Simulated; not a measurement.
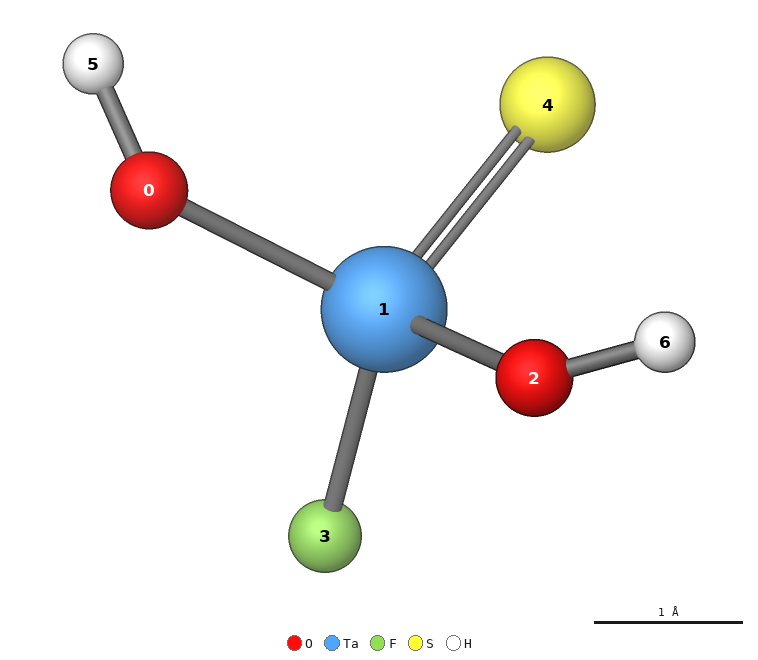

Starting geometry of the run. Atoms are numbered from 0, in the order of the input.

Input file:

```yaml
crystal:
  periodic: [false, false, false]
  atoms:
    - {symbol: O, position_ang: [-1.430585, 0.554731, 0.771011]}
    - {symbol: Ta, position_ang: [-0.085738, -0.149867, -0.344943]}
    - {symbol: O, position_ang: [1.148854, -1.083606, 0.729457]}
    - {symbol: F, position_ang: [-0.851521, -1.324031, -1.587524]}
    - {symbol: S, position_ang: [0.921418, 1.461966, -1.375630]}
    - {symbol: H, position_ang: [-1.734843, 1.452284, 0.911848]}
    - {symbol: H, position_ang: [2.093615, -0.979378, 0.850181]}
basis:
  gaussian: {orbitals: def2-SVP}
hamiltonian: {xc: {name: PBE}}
md: {timestep: 1 fs, n_steps: 30, ensemble: nve, temperature: 500, initial_velocities: maxwell_boltzmann, seed: 927}
```

Command:

```sh
dft run in.yaml --threads 4 --pin off --events-out ev --progress --plain --max-ram 10444MiB
```

Result (its end):

```
mean field -19218.03257393 eV, -706.2496706416 hartree, gradient 1.7e-5 eV, S^2 0.000000; 1 other end points of the search recorded, 0 dependent functions left out
the calculation of the forces begins
reference -19218.03263464 eV, -706.2496728725 hartree; 28, 28 occupied and 74, 74 virtual orbitals, 1059 factors
md step    30: t =    30.00 fs  T =   217.8 K  F+E_penalty+E_count = -19218.03257393 eV  E_kin = 0.140758 eV  conserved = -19217.89181624 eV  (30 SCF iters)
Total energy: -19218.03263464 eV, -706.2496728725 hartree
Atom 0 at    -1.419363     0.570427     0.843932 Å, force     0.102260     0.067890    -0.519846 eV/Å
Atom 1 at    -0.096048    -0.159477    -0.353851 Å, force    -0.303023     0.678998     0.420421 eV/Å
Atom 2 at     1.199099    -0.979138     0.790568 Å, force     1.759329    -1.070643    -0.831287 eV/Å
Atom 3 at    -0.892134    -1.364657    -1.627277 Å, force     0.415760     0.504387     0.425713 eV/Å
Atom 4 at     0.979174     1.493914    -1.361507 Å, force    -0.489202    -0.620111     0.099951 eV/Å
Atom 5 at    -1.976797     1.375012     0.975536 Å, force     0.567948    -0.527088    -0.169228 eV/Å
Atom 6 at     2.139207    -1.334731     0.558270 Å, force    -2.053073     0.966567     0.574275 eV/Å
Dipole moment:    -0.068584    -0.167786     0.388076 e Å
```

The calculation finished and met its thresholds.

Time and hardware: the calculation behind this (7 atoms in its input) took 28 s of wall time on 4 threads of Arm Neoverse V2. The host was shared, and the program was a development build.
